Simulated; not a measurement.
# Atoms in GaH₃

GaH₃ (space group I4/mcm, No. 140), with a = 4.661 Å and c = 6.886 Å. Cell and atoms were relaxed with LDA.

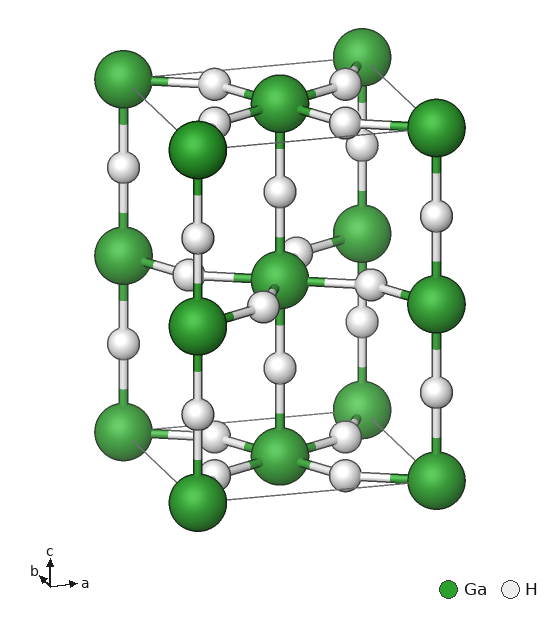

The picture shows more atoms than one cell owns: a corner is shared by eight cells, an edge by four and a face by two. That gives:

| element | place | drawn | share of each | atoms |
| --- | --- | --- | --- | --- |
| Ga | at a corner | 8 | 1/8 | 1 |
| Ga | on an edge | 4 | 1/4 | 1 |
| Ga | on a face | 2 | 1/2 | 1 |
| Ga | inside | 1 | 1 | 1 |
| H | on an edge | 8 | 1/4 | 2 |
| H | on a face | 8 | 1/2 | 4 |
| H | inside | 6 | 1 | 6 |

So the cell holds 4 Ga and 12 H, which is four formula units of GaH₃.

Its volume is 149.60 Å³ and the atoms in it weigh 290.99 u, so the density is 290.99 × 1.6605 / 149.60 = 3.23 g/cm³.

The structure was constructed for the calculation and doesn't come from an experiment.

Cost of the run (cell relaxation, LDA, GaH3, 8 atoms, k-mesh 10×10×10, cutoff 420 eV): 5.3 s of wall time on 4 threads of Arm Neoverse V2, shared host.
